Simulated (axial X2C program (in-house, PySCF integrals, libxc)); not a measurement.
## Relativistic diatomic calculation, with input and output: YbBe

- system: YbBe. The reference is closed-shell YbBe; the roots are vertical excitation energies. The distance is the PBE0 minimum at charge 0.
- method: EOM-EE-CCSD, two-component X2C with atomic mean-field Coulomb and Gaunt terms, Yb dyall-cv3z, Be dyall-acv3z (cores contracted) (axial X2C program (in-house, PySCF integrals, libxc))

The input:
```
{"zs": [70, 4], "q": 0, "bas": ["dyall-cv3z", "dyall-acv3z"], "r0": 2.72, "eom": "ee", "thr": -1.0, "nmax": 88}
```

The line is the task of a batch: nuclear charges, charge, bases, a first guess of the distance and further settings. This report covers the levels named above. The log is that of the reference distance 3.419 Å.

The run was one of a batch that the task file lists, launched with:
```bash
python <driver script> task.json out
```

Output:
```
two-component X2C + atomic mean field  HF
basis functions 251  fitting functions 1184  grid points 5086
iter        total energy     max residual
   1     -14066.408211404     8.84e-01
   2     -14066.447284881     5.37e-02
   3     -14066.454475603     3.24e-01
   4     -14066.463251014     4.06e-03
   5     -14066.463331224     1.80e-03
   6     -14066.463346880     5.23e-04
   7     -14066.463350846     3.99e-04
   8     -14066.463351364     2.31e-04
   9     -14066.463351416     1.59e-05
  10     -14066.463351424     1.34e-05
  11     -14066.463351425     6.07e-06
  12     -14066.463351425     9.15e-07
converged
one-electron -19400.94664361  Coulomb 5597.95044804  exact exchange -295.29799936  xc functional 0.00000000  nuclear repulsion 43.33712169  atomic mean-field constant -11.50627819
correlated 18  virtual 312  natural virtual 84  E(MP2) -0.762845135  MP2 remainder -0.231407910
iter   CCSD correlation   residual
   1     -0.396990453   2.66e-01
   2     -0.452039115   1.18e-01
   3     -0.451753105   5.99e-02
   4     -0.449790794   2.75e-02
   5     -0.450559157   1.12e-02
   6     -0.450828617   5.87e-03
   7     -0.450793537   2.88e-03
   8     -0.450707731   1.79e-03
   9     -0.450776479   1.14e-03
  10     -0.450758415   5.52e-04
  11     -0.450750719   3.05e-04
  12     -0.450761752   1.87e-04
  13     -0.450761724   1.11e-04
  14     -0.450760301   6.28e-05
  15     -0.450761972   3.82e-05
  16     -0.450762618   2.43e-05
  17     -0.450762357   1.49e-05
  18     -0.450762372   9.86e-06
(T) -0.02063088554537634  T1 0.0196  D1 0.0453  max T2 0.064
EOM-EE-CCSD roots
2*Omega      energy/Eh   energy/eV  one-particle weight
    0       0.04802304      1.3068      0.944
    0       0.05157860      1.4035      0.938
    0       0.05385289      1.4654      0.937
    0       0.08364417      2.2761      0.901
    0       0.08490379      2.3103      0.958
    2       0.04920205      1.3389      0.942
    2       0.05431250      1.4779      0.935
    2       0.06906632      1.8794      0.870
    2       0.08636607      2.3501      0.958
    4       0.05502041      1.4972      0.933
    4       0.08801533      2.3950      0.960
    4       0.11102410      3.0211      0.840
    6       0.12809199      3.4856      0.970
```

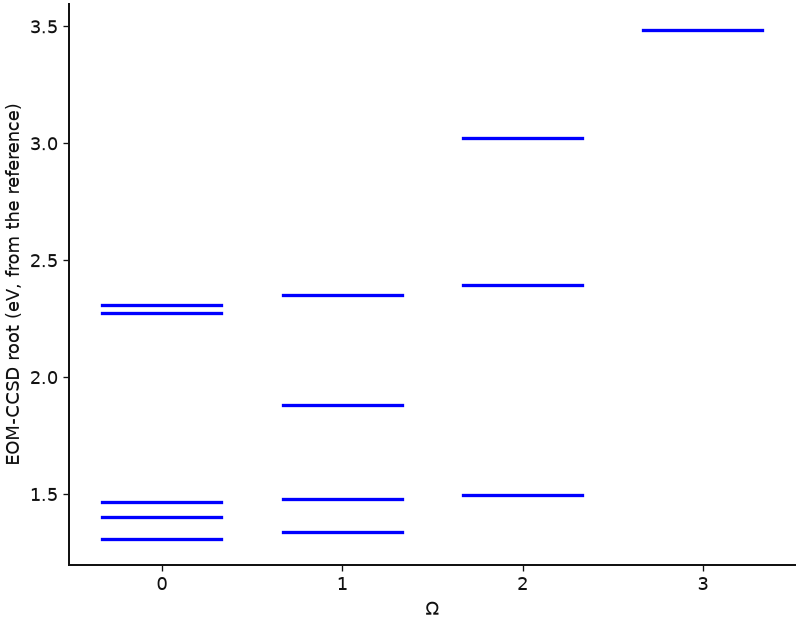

**Figure 1.** EOM-CCSD roots by Ω at 3.42 Å. The lowest has Ω = 0 and lies at 1.307 eV, with one-particle weight 0.94.

Summary:

```
                                                                                                          quantity                                                                 value
                                                                                                           outcome                                                             converged
                                                                                   HF energy of the reference YbBe                                                  −14066.46335 hartree
                                                                                  MP2 energy of the reference YbBe                                                  −14067.22620 hartree
CCSD energy of the reference YbBe (with the MP2 share of the virtual spinors left out of the coupled-cluster step)                                                  −14067.14552 hartree
                                                                              CCSD(T) energy of the reference YbBe                                                  −14067.16615 hartree
                                          T1 diagnostic (spinor form; for a closed shell √2 times the usual value)                                                                 0.020
                                                                                                          hardware  1 thread of Arm Neoverse V1, 24 GiB of memory available, shared host
                                                                                                         wall time                                                                 2 min
                                                                                                       peak memory                                                               1.1 GiB
```
